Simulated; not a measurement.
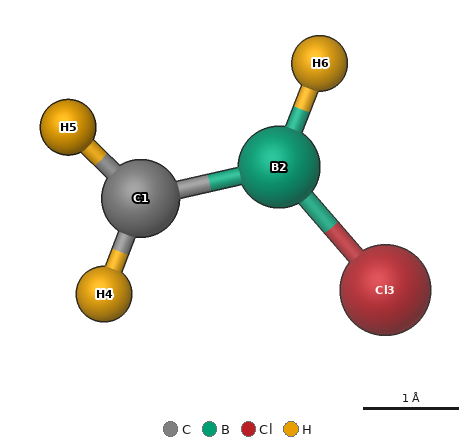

CH$_{3}$BCl (multiplicity 2), before the relaxation. The picture is a ball-and-stick view, seen face on.

The run prepares an end point of a later path (hydrogen shift) calculation, from a guessed geometry.

Theory: UKS r2SCANh-D4/def2-SVP.

The input:
```yaml
crystal:
  periodic: [false, false, false]
  atoms:
    - { symbol: C, position_ang: [-0.46215, 0.07989, -0.65162] }
    - { symbol: B, position_ang: [0.52906, -0.0945, 0.45883] }
    - { symbol: Cl, position_ang: [-0.02672, 0.05337, 2.08457] }
    - { symbol: H, position_ang: [-1.50684, 0.29235, -0.48683] }
    - { symbol: H, position_ang: [-0.19775, -0.00064, -1.69328] }
    - { symbol: H, position_ang: [1.6644, -0.33047, 0.28832] }
magnetization:
  spin_polarized: true
  initial_magnetization: 1
basis:
  gaussian: { orbitals: def2-SVP }
hamiltonian:
  xc: r2scanh
  dispersion: d4
relax:
  f_tol: 0.02
  max_steps: 50
```

Launched with:
```bash
dft run input.yaml --threads 2 --pin off --max-ram 3072MiB --backend cpu --events-out ev --progress --plain --runs-dir out
```

### What does the optimiser find from here?

Cl3 moves most after the best rigid fit: 0.052 Å. By element the largest moves are Cl 0.052 Å, H 0.031 Å, C 0.025 Å, B 0.007 Å. Among the contacts that change: B2–Cl3 1.724 → 1.763 Å, B2–H6 1.172 → 1.202 Å, C1–B2 1.499 → 1.526 Å, C1–H4 1.079 → 1.094 Å. After 3 geometry steps the energy has fallen by 1.31 kcal/mol. The largest force component goes from 1 to 0.007 eV/Å. The run took 11 s on 2 threads of AMD EPYC 7B13 (Zen 3) (shared host), peak memory 0.2 GiB.

The structure at the end:

```xyz
6

C    -0.4777    0.0810   -0.6709
B     0.5258   -0.0953    0.4647
Cl   -0.0173    0.0562    2.1352
H    -1.5361    0.2948   -0.4952
H    -0.1849    0.0013   -1.7217
H     1.6902   -0.3379    0.2878
```

The end point in the same view:

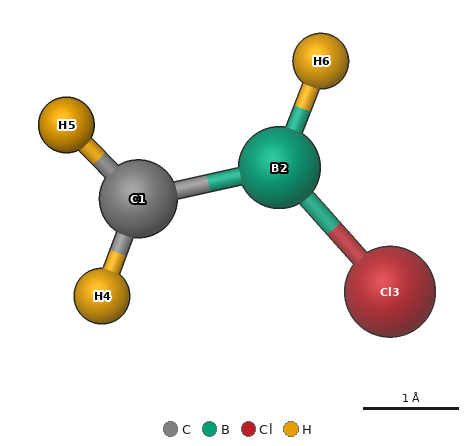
